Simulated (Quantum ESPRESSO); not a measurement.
ErO

```
Er O
1.0
     2.74429    0.00000    0.00000
     0.00000    2.74429    0.00000
     0.00000    0.00000    2.74429
Er O
1 1
Cartesian
  0.0000 0.0000 0.0000
  1.3721 1.3721 1.3721
```

Space group Pm-3m; a generated structure, not necessarily the stable one; built by placing these elements on a known structure type; computed pressure about 54 GPa in this cell; spin-polarised.

The calculation used Quantum ESPRESSO Kohn-Sham DFT of a periodic cell, LDA, DFT+U, SSSP 1.3 efficiency PBE in Quantum ESPRESSO.

Q: What will maps of the valence pseudo-density and spin density show?

A: Er–O (2.38 Å): ρ at the midpoint is about 0.37 e/Å³.
The spin density sits on Er: +2.5 μB in one cell of 2 atoms: parallel moments, as they must be, since the calculation's own cell holds one magnetic site. The cell of the calculation (2 atoms) carries 2.6 μB of net spin moment.

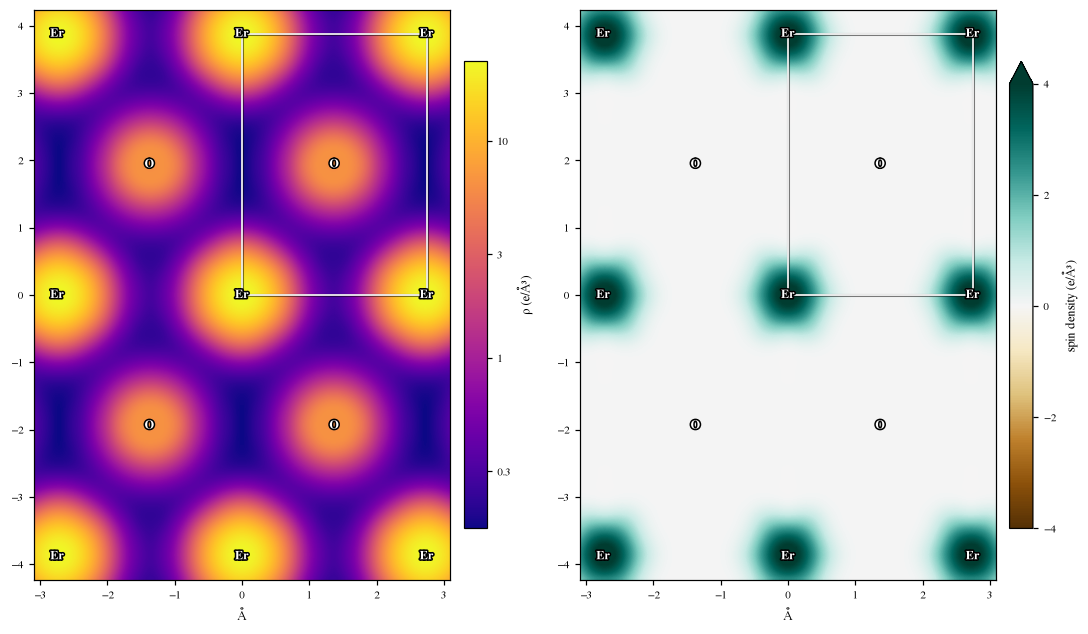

Computed valence pseudo-density and spin density on the (110) plane of the conventional cell, in this order. 

The LDA+U single point behind this (2 atoms in its input) took 27 s of wall time on one thread of Arm Neoverse V2. The host was shared with other jobs, which can slow a run. Quantum ESPRESSO was version 7.5.
